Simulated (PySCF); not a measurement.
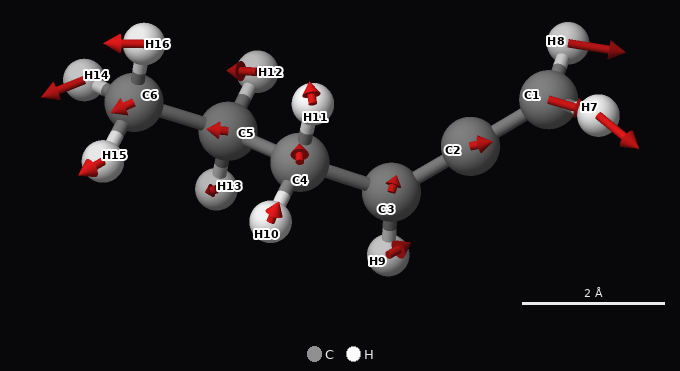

This is a relaxation of C$_{6}$H$_{10}$. The starting structure is drawn; red arrows show the displacements, 10 times their true length. The two geometries are superimposed by the best rigid fit.

Style: ball-and-stick. Shown face on.

The start comes from GFN2-xTB.

Theory: PBE0-D3(BJ)/def2-SVP geometry optimisation, gas phase in PySCF 2.14.0, density-fitted response routines. 

**What did the optimiser do to the structure, and how much energy did it gain?**

Over 3 geometry steps the energy falls by 5.84 kJ/mol. Largest force component: 0.77 eV/Å at the start, 0.01 eV/Å at the end. The atom that moves furthest after the best rigid fit is H8 (0.083 Å). Largest moves by element: H 0.083 Å, C 0.066 Å. Near-neighbour distances that change, for instance: C1–H7 1.079 → 1.095 Å, C1–C2 1.295 → 1.309 Å, C2–C3 1.296 → 1.310 Å, C4–H10 1.094 → 1.105 Å. Bond angles that change, for instance: C2–C3–H9 119.9° → 117.8°. The run took of the order of 25 core-seconds on a shared host.
